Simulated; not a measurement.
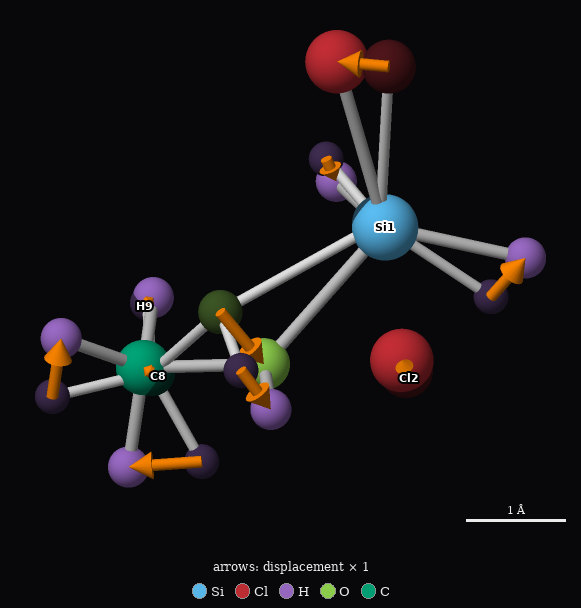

A constrained relaxation of CH$_{6}$Cl$_{2}$OSi. The starting structure is drawn faded, the final one solid; orange arrows show the displacements, at their true length. The two geometries are superimposed by the best rigid fit.

A ball-and-stick model, seen from a free direction.

The reaction that was planned forms Si1–O7, Cl2–H6 and breaks Si1–Cl2, H6–O7 (atoms numbered from 1 in input order).

These are results of RKS PBE0-D4/def2-SVP, not measurements. Set-up: held fixed: the distance between atoms 1 (Si) and 7 (O), the distance between atoms 2 (Cl) and 6 (H), the distance between atoms 1 (Si) and 2 (Cl), the distance between atoms 6 (H) and 7 (O), counting from 1; force threshold 0.04 eV/Å; at most 150 steps.

**What happened in the run?**

Over 17 accepted moves (20 points after the start) the energy falls by 3.06 kcal/mol. The largest force component left free by the constraints goes from 0.81 to 0.031 eV/Å. The line search rejected the trial steps at points 6, 11, 13 of the run, counted from 0. The forces were under the threshold at step 7 (counted from 0), but the run went on from there. The atom that moves furthest after the best rigid fit is the O atom (0.76 Å). By element the largest moves are O 0.76 Å, H 0.75 Å, Cl 0.54 Å, C 0.10 Å, Si 0.07 Å. Near-neighbour distances that change, for instance: Cl–Si 2.003 → 2.070 Å, H–Si 1.449 → 1.482 Å, H–Si 1.482 → 1.505 Å, C–O 1.414 → 1.427 Å. Among the angles between lasting bonds that change: Cl–Si–O 111.7° → 120.0°, H–Si–Cl 126.3° → 118.9°, H–O–C 115.4° → 120.1°.

Cost: the PBE0-D4/def2-SVP run behind this (11 atoms in its input) took 23 s on 8 threads of Arm Neoverse V2. The command was `dft run in.yaml --threads 8 --pin off --events-out ev --progress --plain --max-ram 19148MiB`. The host was shared with other jobs. The program was a development build.
